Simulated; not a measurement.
# Quasiparticle gap of HfS2/HfS2/HfS2 (1T multilayer)

How far does one-shot GW move the PBE gap of HfS2/HfS2/HfS2 (1T multilayer)?

Main program and level: unnamed code; PBE, then G0W0 on it, plane waves, PAW.

## Step 1: Set-up

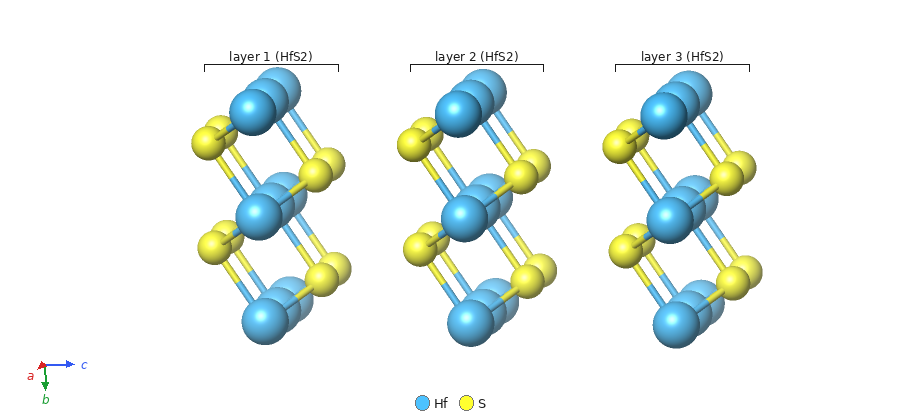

The starting structure, seen from the side, with the c axis across the page (hafnium blue, sulfur yellow). 2×2×1 cells are drawn. Some periodic images of atoms are drawn too.

The cell holds 9 atoms: 3 Hf and 6 S. Its edges and angles: a = 3.640 Å, b = 3.640 Å, c = 56.600 Å, α = 90.0°, β = 90.0°, γ = 120.0°. Regions: layer 1 (HfS2), 3 atoms (1 Hf and 2 S); layer 2 (HfS2), 3 atoms (1 Hf and 2 S); layer 3 (HfS2), 3 atoms (1 Hf and 2 S). Vacuum lies along c.

The start is a generated structure, not a measured one. At the settings of the band run the largest force is still 0.09 eV/Å. Spin-orbit coupling is left out unless a step names it. The Coulomb interaction is cut off across the vacuum.

## Step 2: Relaxation

The structure is relaxed first.

This step: DFT, PBE-D3(BJ), plane waves, PAW; PAW set soft_1.

Input file input.yaml:

```yaml
crystal:
  lattice:
    - [3.64, 0.0, 0.0]
    - [-1.82, 3.1523324698, 0.0]
    - [0.0, 0.0, 56.6]
  atoms:
    - { symbol: Hf, position: [0.0, 0.0, 0.3957597173] }
    - { symbol: S, position: [0.3333333333, 0.6666666667, 0.4213780919] }
    - { symbol: S, position: [0.6666666667, 0.3333333333, 0.3701413428] }
    - { symbol: Hf, position: [0.0, 0.0, 0.5] }
    - { symbol: S, position: [0.3333333333, 0.6666666667, 0.5256183745] }
    - { symbol: S, position: [0.6666666667, 0.3333333333, 0.4743816255] }
    - { symbol: Hf, position: [0.0, 0.0, 0.6042402827] }
    - { symbol: S, position: [0.3333333333, 0.6666666667, 0.6298586572] }
    - { symbol: S, position: [0.6666666667, 0.3333333333, 0.5786219081] }
  periodic: [true, true, false]
kpoints:
  mp_grid: { grid: [6, 6, 1] }
hamiltonian:
  xc: pbe
  dispersion: d3bj
  pseudopotentials: { kind: paw, paw: { folder: soft_1 } }
scf:
  occupations: { method: fermi_dirac, width: 0.02 }
relax:
  f_tol: 0.01
  max_steps: 100
  cell: {}
```

Started as:

```
$ dft run input.yaml --threads 3 --pin off --max-ram 92160MiB --backend cuda --events-out ev --progress --plain --runs-dir out --devices 1 --max-vram 13GiB
```

Numbers of over 12 decimals in the logs are rounded to 6 here.

The log of the run:

```text
GPUs: using 1 of 1 available (devices: 1).
Engine: dft, x86_64-unknown-linux-gnu
Pseudopotentials: kind: paw
Pseudopotential: Hf, paw, valence charge 26, recommended cutoff 420 eV (normal), soft_1/Hf.paw
Pseudopotential: S, paw, valence charge 6, recommended cutoff 420 eV (normal), soft_1/S.paw
Functional definition: PBE
  parameter kappa = 0.804
  parameter beta = 0.066725
  exchange = pbe_x(kappa = kappa, mu = beta*pi^2/3)
  correlation = pbe_c(beta = beta)
device memory: the entry about to start is reckoned to put 5.3 GiB on a device that reports 40.8 GiB free (of which the cap on the GPU budget leaves the run 13.0 GiB)
GPU FFT provider: cuFFT
GPU libraries: cuBLAS 13.8.2, cuFFT 12.4.0, cuSOLVER 12.3.4
Crystal: 9 atoms, lattice volume = 649.456 Å³
Basis set: ecut = 420 eV, 12489 PW (Γ), exchange–correlation on 50×50×768 points (8 copies of the dense FFT grid, shifted against one another)
Bands: 69, of which v1, the nominal top of the filled ones, is band 57 counted from 1 (56 counted from 0)
Symmetry: 12 space group operations
Space group: P-3m1 (ITA 164), of the structure as read, at distance tolerance 8.7e-5 Å
k-points: 7 of 36
Non-local potential: Hf, projectors of the file, l = 0: 3, l = 1: 2, l = 2: 2, l = 3: 3
Non-local potential: S, projectors of the file, l = 0: 2, l = 1: 2, l = 2: 1
PAW form: soft (Blöchl's): semilocal exchange-correlation on the pseudo side does not see the compensation charge
PAW one-centre angular grid: Hf, 590 points (default); XC on 64 Gauss nodes
PAW one-centre angular grid: S, 110 points (default); XC on 64 Gauss nodes
Initial density: superposition of atomic densities (neutral atoms: chi_scale 0, normalization atom)
Initial wavefunctions: pseudopotential atomic-orbital guess
GPU buffer pool allocated for 240000 grid points (all kernels)
GPU transforms: local potential and band sums: pruned to the plane-wave sphere, on 25×25×384
Functional: x = pbe(κ = 0.804, μ = 0.219515), c = pbe(β = 0.066725)
SCF iter   1: F=—  HF=-52598.357306 eV  |F-HF|=—  |Δ(HF+E_count)|=         —  Δρ=2.97e-2  dr2=9.33e0  ethr=3.10e-3  ⟨swp⟩=14.3  Hψ=3090  notcnv=0  defer=2
preconditioner: auto → Resta (q_TF=auto, 2.042 Å⁻¹)  ε∞=2.4  [insulator: Δε(μ)=2.170 eV  Ē_g=11.535 eV  σ=0.020 eV  W_gap=1.00  n_scr=78 (ndim 8)  ℏωp=13.8 eV  f_vac=0.679  D(μ)=0.00/eV (n_scr^D=0)  ε∞_Penn≈2.4  vacuum switching on, ρ_ref=9.6e-3 e/Å³]
SCF iter   2: F=—  HF=-52595.834765 eV  |F-HF|=—  |Δ(HF+E_count)|=    2.52e0  Δρ=1.16e-2  dr2=9.83e-1  ethr=3.10e-3  ⟨swp⟩=4.7  Hψ=1263  notcnv=0  defer=24
SCF iter   3: F=—  HF=-52595.667151 eV  |F-HF|=—  |Δ(HF+E_count)|=   1.68e-1  Δρ=5.86e-3  dr2=1.91e-1  ethr=8.62e-4  ⟨swp⟩=3.7  Hψ=1106  notcnv=0  defer=24
SCF iter   4: F=—  HF=-52595.663897 eV  |F-HF|=—  |Δ(HF+E_count)|=   3.25e-3  Δρ=2.40e-3  dr2=2.17e-2  ethr=1.67e-4  ⟨swp⟩=4.1  Hψ=1110  notcnv=0  defer=24
SCF iter   5: F=—  HF=-52595.668960 eV  |F-HF|=—  |Δ(HF+E_count)|=   5.06e-3  Δρ=4.15e-4  dr2=1.39e-3  ethr=1.90e-5  ⟨swp⟩=2.6  Hψ=1033  notcnv=0  defer=24
SCF iter   6: F=—  HF=-52595.667865 eV  |F-HF|=—  |Δ(HF+E_count)|=   1.09e-3  Δρ=1.50e-4  dr2=4.39e-4  ethr=1.22e-6  ⟨swp⟩=3.0  Hψ=1165  notcnv=0  defer=24
SCF iter   7: F=—  HF=-52595.668126 eV  |F-HF|=—  |Δ(HF+E_count)|=   2.60e-4  Δρ=9.42e-5  dr2=2.39e-4  ethr=3.85e-7  ⟨swp⟩=3.0  Hψ=749  notcnv=0  defer=24
SCF iter   8: F=—  HF=-52595.668323 eV  |F-HF|=—  |Δ(HF+E_count)|=   1.98e-4  Δρ=4.42e-5  dr2=4.36e-5  ethr=2.10e-7  ⟨swp⟩=2.0  Hψ=600  notcnv=0  defer=24
SCF iter   9: F=—  HF=-52595.668850 eV  |F-HF|=—  |Δ(HF+E_count)|=   5.26e-4  Δρ=1.57e-5  dr2=3.10e-6  ethr=3.83e-8  ⟨swp⟩=3.3  Hψ=1002  notcnv=0  defer=24
SCF iter  10: F=—  HF=-52595.668851 eV  |F-HF|=—  |Δ(HF+E_count)|=   1.14e-6  Δρ=7.69e-6  dr2=8.83e-7  ethr=2.72e-9  ⟨swp⟩=2.9  Hψ=1066  notcnv=0  defer=24
SCF iter  11: F=-52595.668850 eV  HF=-52595.668851 eV  |F-HF|=1.04e-7  |Δ(HF+E_count)|=   2.94e-7  Δρ=3.12e-6  dr2=8.71e-8  ethr=8.77e-11  ⟨swp⟩=6.0  Hψ=2978  notcnv=0
SCF 1 converged in 11 iterations: F = -52595.668850 eV  dr2 = 8.71e-8
  greatest PAW one-centre occupation: 0.999 electrons in one spin orbital (limit 2), on the Hf atom at site 6 (counted from 0), in its partial waves of l = 0
relax step   1: F+E_penalty+E_count = -52595.66885045 eV  Δ(F+E_penalty+E_count) = +0.000e0 eV  max|allowed force component| = 6.963e-2 eV/Å  Δτ_max = 0.0000 Å  P = -2.614 N/m  Ω = 649.456 Å³  fix = [c, alpha, beta]  reactions: c +0.000 N/m  (11 SCF iters, dr2 threshold 1.00e-7 eV, accepted)
[...]
relax step   2: F+E_penalty+E_count = -52595.68103665 eV  Δ(F+E_penalty+E_count) = -1.219e-2 eV  max|allowed force component| = 9.358e-2 eV/Å  Δτ_max = 0.1972 Å  P = +1.127 N/m  Ω = 634.139 Å³  energy of the carried Pulay correction = +9.678e-4 eV  fix = [c, alpha, beta]  reactions: c +0.000 N/m  (9 SCF iters, dr2 threshold 9.00e-7 eV, accepted)
[...]
relax step   3: F+E_penalty+E_count = -52595.68831306 eV  Δ(F+E_penalty+E_count) = -7.276e-3 eV  max|allowed force component| = 6.964e-2 eV/Å  Δτ_max = 0.0987 Å  P = +0.418 N/m  Ω = 639.956 Å³  energy of the carried Pulay correction = +5.976e-4 eV  fix = [c, alpha, beta]  reactions: c +0.000 N/m  (8 SCF iters, dr2 threshold 5.47e-7 eV, accepted)
[...]
relax step   4: F+E_penalty+E_count = -52595.68938476 eV  Δ(F+E_penalty+E_count) = -1.072e-3 eV  max|allowed force component| = 2.715e-3 eV/Å  Δτ_max = 0.0261 Å  P = +0.016 N/m  Ω = 640.322 Å³  energy of the carried Pulay correction = +5.744e-4 eV  fix = [c, alpha, beta]  reactions: c +0.000 N/m  (7 SCF iters, dr2 threshold 3.03e-7 eV, accepted)
[...]
relax step   5: F+E_penalty+E_count = -52595.68881844 eV  Δ(F+E_penalty+E_count) = +5.663e-4 eV  max|allowed force component| = 2.862e-3 eV/Å  Δτ_max = 0.0000 Å  P = +0.014 N/m  Ω = 640.322 Å³  fix = [c, alpha, beta]  reactions: c +0.000 N/m  stress off target by 1.38e-2 N/m on what of the cell is left free  SCF on the basis re-selected at this cell (its energy is not comparable with the rows above)  (9 SCF iters)
basis re-selected at this cell: Δ(F+E_penalty+E_count) = +5.663e-4 eV, ΔP = -0.002 N/m vs the last step (what re-selecting the basis moved, of the pressure what is left beyond the Pulay correction that the steps carried, after the strain that the cell walked since its last selection, with what the two solves' SCF thresholds leave and, on support functions, any second-order correction that the steps lacked; it is no m [...]
SCF converged after 9 iterations
Free energy (F): -52595.688818 eV
Harris-Foulkes:  -52595.688818 eV  (|F-HF|=2.84e-10)
Internal energy: -52595.688818 eV  (E = F + TS)
E sigma→0 (E₀):  -52595.688818 eV
Fermi energy:    -5.764586 eV
--- Per-component energies (eV) ---
  E_band       = -2371.282435
  E_kinetic    = 1849.937814
  E_local      = -921649.372083  (includes V_loc(G=0)·N_el)
  E_nonlocal   = 390.286905
  E_hartree    = 459267.078259
  E_xc         = -1332.278181
  E_vxc        = -1259.464375  (∫ρ·V_xc dr)
  E_paw        = -26744.595615  (= ΣΔE_a)
  E_vpaw       = -236.827157  (= ΣTr[D̂ρ^β])
  E_aug_tail   = 0.000244  (compensation charges beyond the density's cutoff)
  E_ewald      = 435625.953672
  E_disp       = -2.699834  (pairwise vdW)
  E_smearing   = -0.000000  (= −TS)
  E_closure    = 0.000000  (closes the sum)
  Σ components = -52595.688818   (vs F -52595.688818, Δ=0.00e0)
--- Forces (eV/Å), atoms counted from 1 ---
  atom   1  Hf     0.00000000    -0.00000000     0.00106631
  atom   2  S      0.00000000    -0.00000000     0.00281797
  atom   3  S     -0.00000000     0.00000000    -0.00188354
  atom   4  Hf     0.00000000     0.00000000     0.00000000
  atom   5  S      0.00000000    -0.00000000     0.00286188
  atom   6  S     -0.00000000     0.00000000    -0.00286188
  atom   7  Hf    -0.00000000     0.00000000    -0.00106631
  atom   8  S      0.00000000    -0.00000000     0.00188354
  atom   9  S     -0.00000000     0.00000000    -0.00281797
  max |Σ_I F_I| component: 8.67e-19 eV/Å
--- 2D stress c σ (N/m, compression-positive) ---
        0.013794       0.000000       0.000000
        0.000000       0.013794       0.000000
        0.000000       0.000000       0.000000
  P = ½ c Tr σ = 0.0138 N/m
--- Band table (eV; the first three rows and the last of 7) ---
  k-point 0: bands = [... 53 lower, -6.3594, -6.3594, -6.3126, -6.3126, -4.3223, -4.3223, -4.2938, -4.2938, ... 8 higher]
  k-point 1: bands = [... 53 lower, -6.9477, -6.8795, -6.8015, -6.4320, -4.4607, -4.4345, -4.4248, -3.5343, ... 8 higher]
  k-point 2: bands = [... 53 lower, -7.4009, -7.3187, -7.2809, -6.9539, -5.0073, -4.9530, -4.9110, -2.6378, ... 8 higher]
  k-point 6: bands = [... 53 lower, -8.1803, -8.1196, -8.1196, -7.9679, -3.6187, -3.5286, -3.4630, -2.8991, ... 8 higher]
--- Relaxed structure (4 steps of the walk, 4 accepted, 1 SCFs on fresh bases) ---
  F+E_penalty+E_count = -52595.68881844 eV   max|allowed force component| = 2.862e-3 eV/Å   (the final SCF, on the basis selected at the relaxed cell)
  cell:  # Å, volume = 640.3217 Å³
    - [3.614312, 0.0, 0]
    - [-1.807156, 3.130086, 0]
    - [0, 0, 56.6]
  atoms:
    - { symbol: Hf, position: [0, 0, 0.397911] }
    - { symbol: S, position: [0.333333, 0.666667, 0.423580] }
    - { symbol: S, position: [0.666667, 0.333333, 0.372190] }
    - { symbol: Hf, position: [0, 0, 0.500000] }
    - { symbol: S, position: [0.333333, 0.666667, 0.525655] }
    - { symbol: S, position: [0.666667, 0.333333, 0.474345] }
    - { symbol: Hf, position: [0, 0, 0.602089] }
    - { symbol: S, position: [0.333333, 0.666667, 0.627810] }
    - { symbol: S, position: [0.666667, 0.333333, 0.576420] }
```

Elapsed: 12 s, on 1 × NVIDIA H100 80GB HBM3 (shared by 6 runs) with 3 threads of AMD EPYC 7R13 (Zen 3), shared host; peak memory 1.1 GiB; 20 s of CPU time.

Step by step:

```
step  energy less that of the first step (eV)  largest force component (eV/Å)  volume (Å³)
   1                                   0.0000                          0.0696       649.46
   2                                  -0.0122                          0.0936       634.14
   3                                  -0.0195                          0.0696       639.96
   4                                  -0.0205                          0.0027       640.32
  5*                                  -0.0200                          0.0029       640.32
```

Relaxation steps marked * repeat the geometry before them on a plane-wave basis chosen anew for their cell, so energy and pressure can jump there.

Forces are held to the 12 operations that the run works with; a distortion that breaks them can't arise in this run.

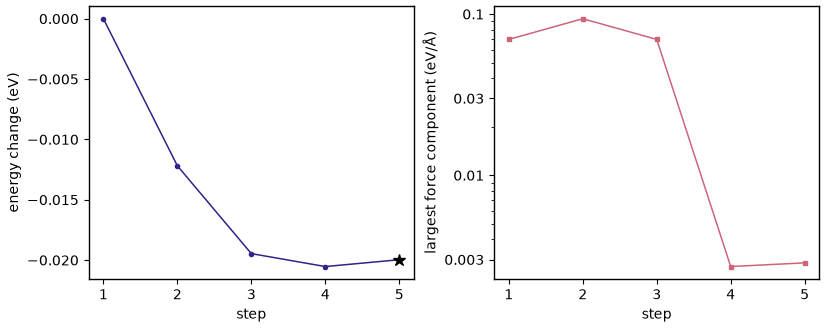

Energy and largest force along the relaxation. Stars mark steps on a basis chosen anew.

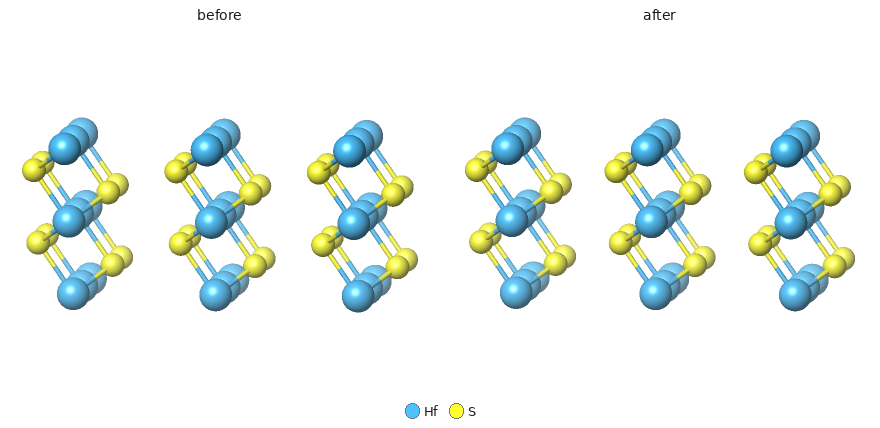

The structure before and after the relaxation, drawn at the same scale.

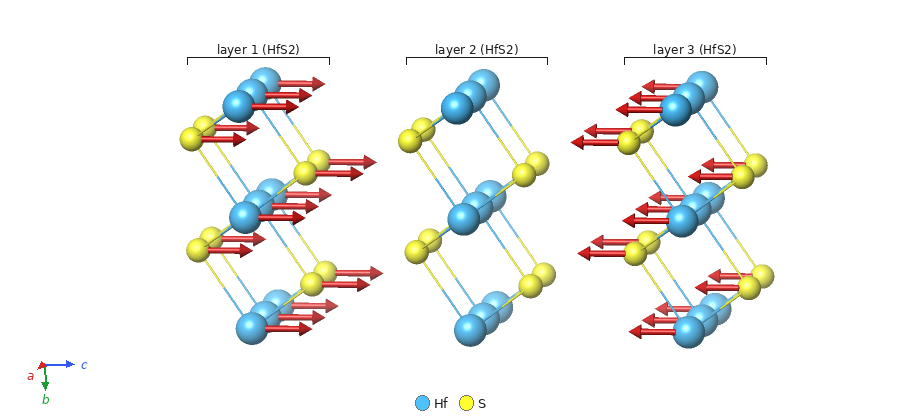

Displacements in the relaxation, exaggerated, measured against the changing cell; the longest in the cell stands for 0.12 Å. 2×2×1 cells are drawn. Some periodic images of atoms are drawn too.

```csv
cell as run,before,after,change
a (Å),3.640,3.614,-0.7 %
b (Å),3.640,3.614,-0.7 %
```

The atoms that moved most (Å, along periodic axes as changes of fractional coordinates times the final cell, across vacuum about the mean position):

| atom | dx | dy | dz | length |
| --- | --- | --- | --- | --- |
| S9 | 0.000 | 0.000 | -0.125 | 0.125 |
| S2 | 0.000 | 0.000 | 0.125 | 0.125 |
| Hf7 | 0.000 | 0.000 | -0.122 | 0.122 |
| Hf1 | 0.000 | 0.000 | 0.122 | 0.122 |
| S8 | 0.000 | 0.000 | -0.116 | 0.116 |
| S3 | 0.000 | 0.000 | 0.116 | 0.116 |

The relaxed structure:

```cif
data_structure
_symmetry_space_group_name_H-M 'P 1'
_symmetry_Int_Tables_number 1
_cell_length_a 3.6143
_cell_length_b 3.6143
_cell_length_c 56.6000
_cell_angle_alpha 90.000
_cell_angle_beta 90.000
_cell_angle_gamma 120.000
_cell_volume 640.32
loop_
_atom_site_label
_atom_site_type_symbol
_atom_site_fract_x
_atom_site_fract_y
_atom_site_fract_z
_atom_site_occupancy
Hf1 Hf 0.00000 0.00000 0.39791 1
S2 S 0.33333 0.66667 0.42358 1
S3 S 0.66667 0.33333 0.37219 1
Hf4 Hf 0.00000 0.00000 0.50000 1
S5 S 0.33333 0.66667 0.52566 1
S6 S 0.66667 0.33333 0.47434 1
Hf7 Hf 0.00000 0.00000 0.60209 1
S8 S 0.33333 0.66667 0.62781 1
S9 S 0.66667 0.33333 0.57642 1
```

The program's warnings for this run: band table not solved further.

(Continued in part 2 of 3.)

[Paths, hosts, dates, memory and timing lines, banners, echoed tables and standing remarks are left out of the program output.]

[Logs are printed without paths, hosts, clocks, repeated set-up lines and the standing remarks that a program may print on its own settings, such as how far it seeks lower states.]

[Runs of the session that timed out or met a known fault of the program may be left out.]

[Cells called generated may have been cut or substituted from an entry of the Crystallography Open Database or the Materials Project.]

[Hosts, paths, dates, database ids (printed as entryN), source tags and the programs' standing remarks are cut or masked in the printed files.]
